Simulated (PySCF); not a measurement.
# GaH3 (SMILES [H][Ga]([H])[H]): B3LYP/LANL2DZ (core potential)

What is the vertical singlet–triplet gap of GaH3 at B3LYP/LANL2DZ (core potential)? Input form: a Python script.

Program for the calculation: PySCF 2.14.0.

9 further runs of the same task are left out: 9 set aside as unsound or not needed.

**1. The structure to begin with**

The species is GaH3 (4 atoms), meant as a singlet with charge 0. As SMILES, `[H][Ga]([H])[H]`. The shape comes from GFN2-xTB, which is rough for such elements, and wasn't checked as a minimum.

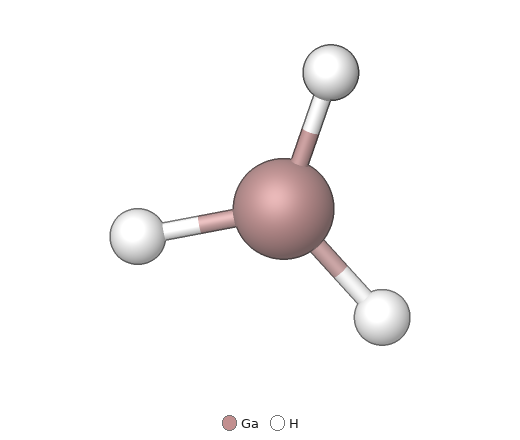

Viewed from a chosen angle; gallium pink, hydrogen white.

**2. A single-point energy at B3LYP/LANL2DZ (core potential)**

File run.py:

```python
# GaH3
from pyscf import gto, dft

mol = gto.M(
    atom='''
Ga    -0.000302     0.000113     0.002419
H      2.959481    -0.055067     0.025266
H     -1.432072     2.590833    -0.035187
H     -1.527107    -2.535880     0.007502
''',
    ecp={'Ga': 'lanl2dz'},
    charge=0,
    max_memory=1860,
    verbose=3,
    basis='lanl2dz',
    unit='bohr',
)

mf = dft.RKS(mol)
mf.xc = 'b3lyp'
mf.grids.level = 5
mf.conv_tol = 1e-10
mf.kernel()
if not mf.converged:
    mf = mf.newton().run(mf.mo_coeff, mf.mo_occ)

e_tot = mf.e_tot
print('E(%s) = %.9f' % ('B3LYP', e_tot))
```

Command:

```bash
OMP_NUM_THREADS=1 python run.py
```

Log:

```text
converged SCF energy = -3.82465559909817
E(B3LYP) = -3.824655599
```

Run time: 1.4 s. Hardware: 1 thread of Arm Neoverse V1, shared host; peak memory 0.16 GiB.

**3. The triplet**

File input.xyz:

```xyz
4

Ga    -0.000160     0.000060     0.001280
H      1.566090    -0.029140     0.013370
H     -0.757820     1.371010    -0.018620
H     -0.808110    -1.341930     0.003970
```

File run.py:

```python
from pyscf import gto, dft

mol = gto.M(
    atom='input.xyz',
    max_memory=1860,
    spin=2,
    verbose=3,
    ecp={'Ga': 'lanl2dz'},
    basis='lanl2dz',
)

mf = dft.UKS(mol, xc='b3lyp')
mf.grids.level = 5
mf.conv_tol = 1e-10
mf.kernel()
if not mf.converged:
    mf = mf.newton().run(mf.mo_coeff, mf.mo_occ)

e_final = mf.e_tot
print('Final energy', e_final)
```

Command:

```bash
OMP_NUM_THREADS=1 python run.py
```

Log:

```text
WARN: HOMO -0.00530803783340356 >= LUMO -0.245131895938884

WARN: HOMO -0.186494798714373 >= LUMO -0.333883039746108

WARN: HOMO -0.164713490033234 >= LUMO -0.306735760490938

WARN: HOMO -0.148618198754836 >= LUMO -0.291528917418692

WARN: HOMO -0.145513176128732 >= LUMO -0.287497969201542

WARN: HOMO -0.147170245026239 >= LUMO -0.282099344591646

WARN: HOMO -0.146994139697367 >= LUMO -0.281686284266542

WARN: HOMO -0.147027912339549 >= LUMO -0.281857579379653

WARN: HOMO -0.147026711353153 >= LUMO -0.281843469988084

WARN: HOMO -0.147027033407081 >= LUMO -0.281843801905844

WARN: HOMO -0.147039122670308 >= LUMO -0.281813845630678

WARN: HOMO -0.147036825928998 >= LUMO -0.281833902427681

WARN: HOMO -0.147037326653405 >= LUMO -0.281830542891273

WARN: HOMO -0.147036868133563 >= LUMO -0.281830333068154

WARN: HOMO -0.147036926390836 >= LUMO -0.281830344175581

converged SCF energy = -3.63925304558556  <S^2> = 2.0037945  2S+1 = 3.0025286
Final energy -3.639253045585562
```

Run time: 3.6 s. Hardware: 1 thread of Arm Neoverse V1, shared host; peak memory 0.18 GiB.

**4. Outcome**

At B3LYP/LANL2DZ (core potential):

| quantity | value |
| --- | --- |
| singlet: total energy | -3.82466 Eh |
| singlet: dipole moment | 0.01 D |
| singlet: HOMO energy | -8.52 eV |
| singlet: LUMO energy | -2.02 eV |
| singlet: HOMO–LUMO gap | 6.49 eV |
| triplet: total energy | -3.63925 Eh |
| triplet: dipole moment | 1.24 D |
| triplet: HOMO energy (highest over α and β) | -4.00 eV |
| triplet: ⟨S²⟩ | 2.004 |
| vertical energy of the triplet above the singlet | 5.045 eV |

At this shape the triplet lies 5.05 eV (116 kcal/mol) above the singlet. Mulliken charges (singlet) run from -0.12 on H2 to +0.35 on Ga1. Mulliken charges (triplet) run from -0.09 on Ga1 to +0.11 on H2.
